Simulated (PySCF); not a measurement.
C3H14Si3

```xyz
20

C    -2.2425   -1.7401    0.0735
C    -2.0341   -0.2333    0.0148
Si   -0.2793    0.2979    0.5697
Si   -0.1121    2.6094    0.3866
Si    1.3126   -0.9540   -0.5838
C     3.0096   -0.1368   -0.3354
H    -1.5573   -2.2479   -0.6032
H    -3.2608   -2.0064   -0.2082
H    -2.0610   -2.1113    1.0801
H    -2.7812    0.2530    0.6453
H    -2.2225    0.1109   -1.0044
H    -0.2272   -0.0727    2.0060
H    -1.0667    3.3758    1.1925
H     1.2184    3.0681    0.7958
H    -0.2936    3.0698   -0.9943
H     1.4438   -2.3577   -0.1588
H     1.0634   -1.0190   -2.0339
H     3.2723   -0.0911    0.7179
H     3.0166    0.8802   -0.7178
H     3.7964   -0.6840   -0.8453
```

Geometry: GFN2-xTB.

Computed with PBE0/def2-SVPD, SCF density, gas phase in PySCF 2.14.0.

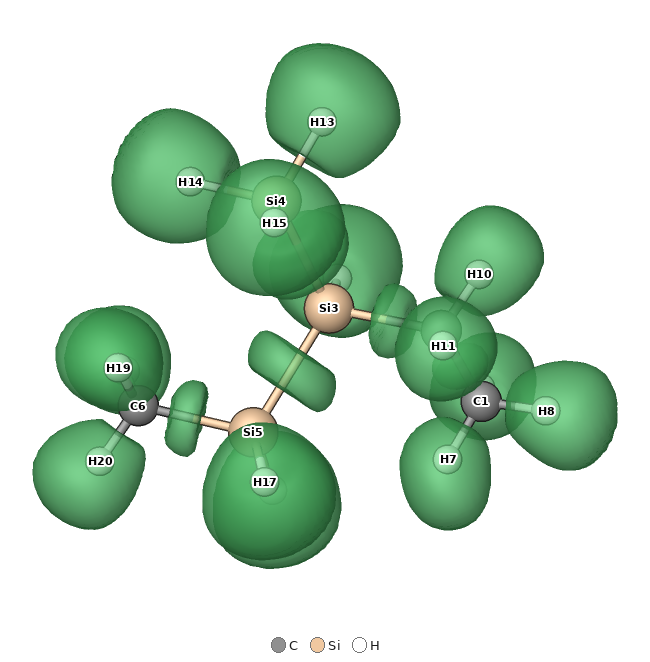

Figure 1. Isosurface of the electron localisation function at 0.8 (green), seen at a tilt. Core shells and regions of very low density are left out.

Q: Identify the bonds, lone pairs and shells in this picture.

A: The ELF exceeds this value in one region between bonded C–C atoms (shared pairs), two regions between bonded C–Si atoms (shared pairs), two regions between bonded Si–Si atoms (shared pairs) and 14 regions around hydrogen nuclei.


C–C (1.52 Å): the ELF peaks at about 0.95 between the atoms: a shared electron pair. C–Si (1.90 Å): the ELF peaks at about 0.95 between the atoms; localised, covalent bonding.

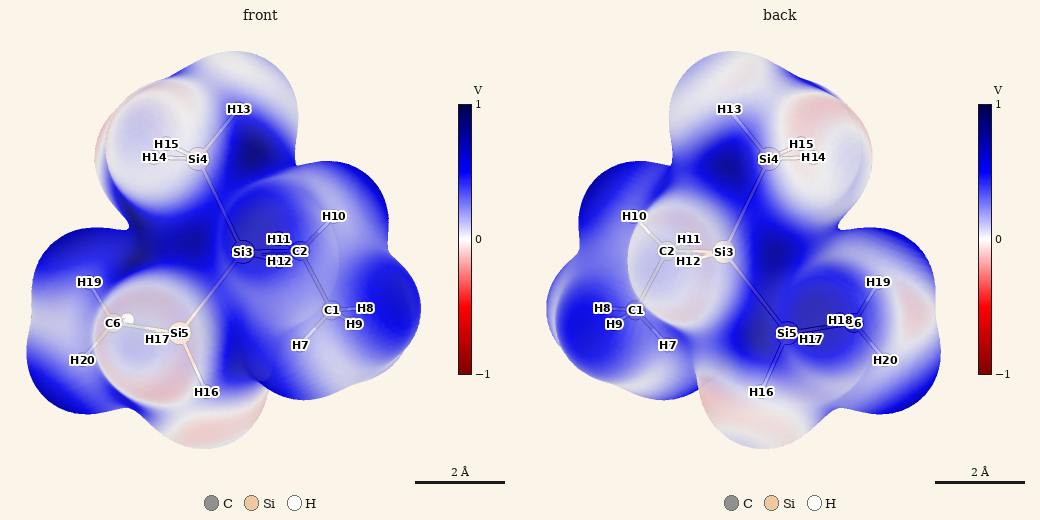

Figure 2. The electrostatic potential painted on the density surface at 0.002 e/bohr³, seen from the front and from behind; the colour scale runs from red (negative) to blue (positive).

Q: Describe the electrostatic potential map.

A: The most negative region (about −0.1 V) lies over the C and H atoms, the most positive (about +0.8 V, or +18 kcal/mol for a unit charge) over Si4 and Si5.

Q: What dipole moment does the calculation give?

A: Its dipole moment is 0.38 D.

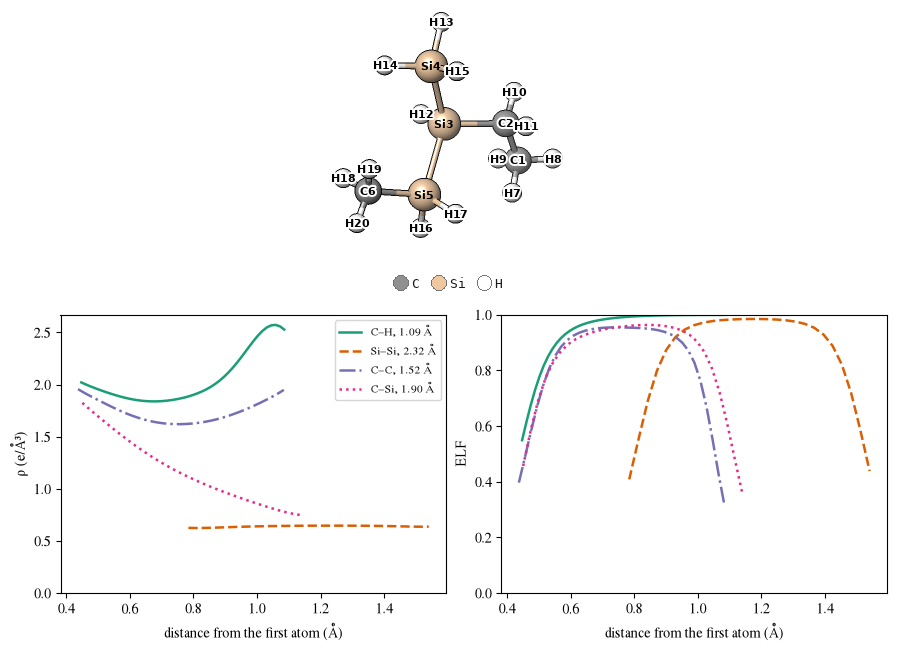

Figure 3. Electron density and electron localisation function along straight lines between neighbouring atoms. The curves leave out the atomic cores. The structure is drawn too.

Q: What kind of bonding do the profiles show?

A: C–H (1.09 Å): ρ at the midpoint is about 1.9 e/Å³; the ELF climbs to about 1 towards the hydrogen, as it does in any bond to H: an ordinary covalent bond to hydrogen.
Si–Si (2.32 Å): ρ is about 0.65 e/Å³ halfway; the ELF peaks at about 1 between the atoms: a covalent bond.
C–C (1.52 Å): ρ at the midpoint is about 1.6 e/Å³; the ELF peaks at about 0.95 between the atoms; localised, covalent bonding.
C–Si (1.90 Å): the density is about 0.91 e/Å³ at the midpoint; the ELF peaks at about 0.95 between the atoms; a shared electron pair.

Timing: the TDDFT PBE0/def2-SVPD run behind this (20 atoms in its input) took 1.7 min on one thread of Arm Neoverse N1, with a peak memory of 1 GiB. The host was shared with other jobs, which can slow a run.
